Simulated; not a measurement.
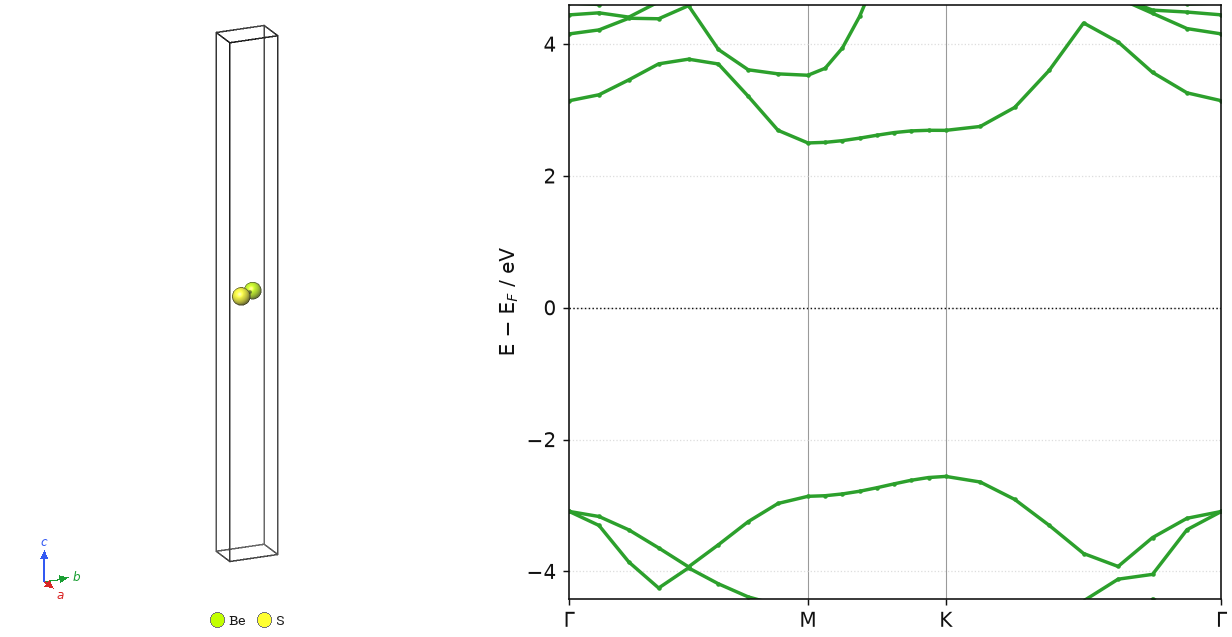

Band structure, beside the structure. Energies are counted from the Fermi level.

Calculation on BeS (slab), 2 atoms in the cell, honeycomb type.

Level of theory: DFT r2SCAN, scalar-relativistic, plane waves, PAW, no spin polarisation, 9×9×1 k mesh, 500 eV cutoff.

Question: Is there a gap? Give its size, its kind and where the band edges lie.

Answer: An insulator. The gap along this path is 5.06 eV and indirect, from the valence-band top at K to the conduction-band bottom at M; the smallest direct gap is 5.25 eV, at K.

Question: How many bands meet at the valence-band top?

Answer: The top valence level at K is a single band, not degenerate (spin aside).

Question: How much do the top valence band and the lowest conduction band disperse along the path?

Answer: The top valence band spans 1.4 eV and the lowest conduction band 1.8 eV.

Cost: the r2SCAN single point behind this (2 atoms in its input) took 21 s of wall time on one thread (processor not recorded). The program was a development build.
